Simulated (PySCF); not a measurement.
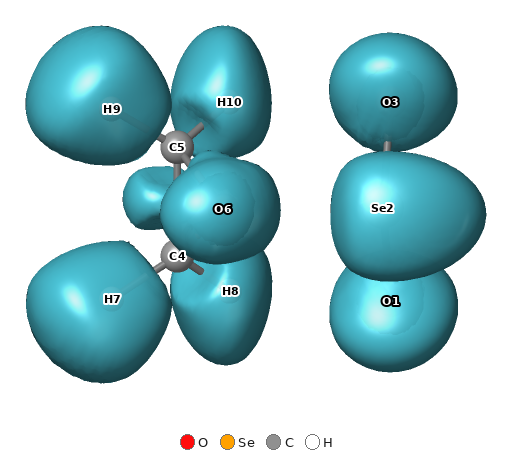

*O₂Se···C₂H₄O. Isosurface of the electron localisation function at 0.75 (cyan), seen across its widest extent. Only the valence region is drawn (cores and ρ < 0.01 e/Å³ removed).*

Geometry: GFN1-xTB.

Theory: PySCF 2.14.0, PBE0-D3(BJ)/def2-SVPD, SCF density, gas phase.

```xyz
10

O    -1.5216   -0.3520   -0.1840
Se   -0.0408   -0.7670    0.2357
O     0.4802   -0.0804    1.5770
C    -1.9014   -2.6786    1.5428
C    -0.8098   -2.5338    2.4969
O    -0.5586   -2.6440    1.1141
H    -2.3770   -3.6436    1.3957
H    -2.4835   -1.8093    1.2482
H    -0.4635   -3.3893    3.0689
H    -0.5787   -1.5565    2.9125
```

What do the ELF domains correspond to?

At this value the surface marks out one region between bonded C–C atoms (shared pairs), four regions around hydrogen nuclei, one region on O in which the atom's valence shell and bonds are merged, one lobe on Se, pointing away from the bonds (lone pairs, which may merge into one lobe) and two regions wrapped around O (its lone pairs, merged into a ring or cap).

Values along some short contacts:
Se2···O6 (2.14 Å): the ELF peaks at about 0.90 in the valence shell of O, 0.6 Å from its nucleus, and is about 0.30 at the midpoint. C–O (1.41 Å): the ELF peaks at about 0.85 between the atoms (a polar covalent bond).

Timing: the PySCF run behind this (10 atoms in its input) took 34 s of wall time on one thread of Arm Neoverse V1, with a peak memory of 0.6 GiB. The host was shared, so the time is rough.
